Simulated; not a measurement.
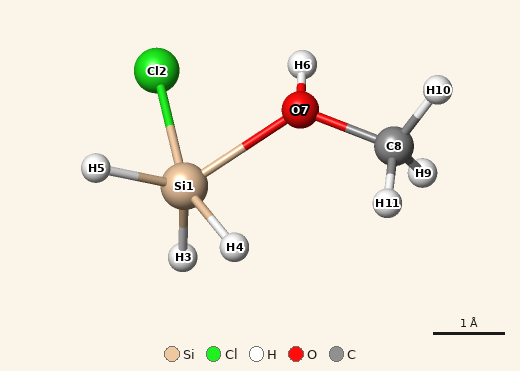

CH7ClOSi (started from a transition state, displaced along its imaginary mode), before the relaxation. Style: ball-and-stick. Shown at a tilt.

Method: RKS PBE0-D4/def2-TZVP.

Input
```yaml
crystal:
  periodic: [false, false, false]
  atoms:
    - {symbol: Si, position_ang: [-0.660860, 1.208363, -0.455823]}
    - {symbol: Cl, position_ang: [0.981772, 1.643518, -1.784012]}
    - {symbol: H, position_ang: [-1.560708, 0.812866, -1.577039]}
    - {symbol: H, position_ang: [-1.465751, 0.563212, 0.686826]}
    - {symbol: H, position_ang: [-0.707705, 2.614866, 0.043872]}
    - {symbol: H, position_ang: [1.354787, -0.103572, -0.284246]}
    - {symbol: O, position_ang: [0.675989, -0.093888, 0.235373]}
    - {symbol: C, position_ang: [0.401454, -1.428690, 0.694950]}
    - {symbol: H, position_ang: [0.183876, -2.076190, -0.152440]}
    - {symbol: H, position_ang: [1.264845, -1.783419, 1.252621]}
    - {symbol: H, position_ang: [-0.467698, -1.357167, 1.340019]}
basis:
  gaussian: {orbitals: def2-TZVP}
hamiltonian: {xc: pbe0, dispersion: d4}
relax: {f_tol: 0.005, max_steps: 200}
```

Run as
```bash
dft run in.yaml --threads 4 --pin off --events-out ev --progress --plain --max-ram 9574MiB
```

### Predict the outcome.

Over 43 accepted moves (49 points after the start) the energy falls by 1.236 eV. The largest force component goes from 6.7 to 0.003 eV/Å. The line search rejected the trial steps at points 17, 22, 26, 27, 30, 34 of the run, counted from 0. O7 moves most after the best rigid fit: 1.51 Å. By element the largest moves are O 1.51 Å, H 1.32 Å, Cl 1.04 Å, Si 0.57 Å, C 0.22 Å. Near-neighbour distances that change, for instance: Si1–O7 1.990 → 3.077 Å, H6–O7 0.855 → 0.961 Å, Si1–Cl2 2.157 → 2.070 Å, Si1–H4 1.539 → 1.478 Å. Bonds break, among them: Si1–O7 (1.99 → 3.08 Å). Bond angles that change, for instance: Cl2–Si1–H4 160.0° → 109.1°, Cl2–Si1–H3 92.9° → 109.2°, H3–Si1–H4 97.6° → 112.8°. Cost: 98 s on 4 threads of Arm Neoverse V2, with other jobs on the host.

Final geometry:

```xyz
11

Si   -0.7632    1.7635   -0.4048
Cl    1.2691    1.8041   -0.7945
H    -1.4611    1.1115   -1.5305
H    -0.9947    1.0821    0.8858
H    -1.1828    3.1824   -0.3006
H     0.7975   -0.8670   -1.0704
O     0.0427   -1.2008   -0.5783
C     0.4965   -1.6282    0.6874
H     1.1892   -2.4740    0.6111
H     0.9860   -0.8206    1.2447
H    -0.3790   -1.9531    1.2502
```

The end point in the same view:

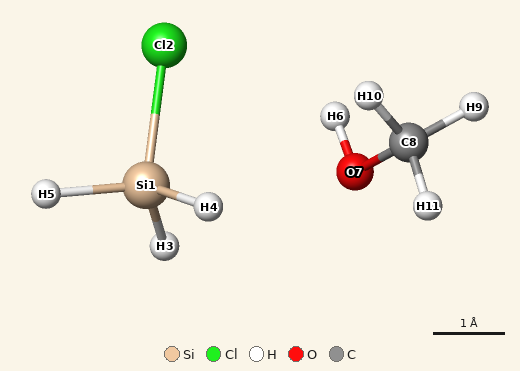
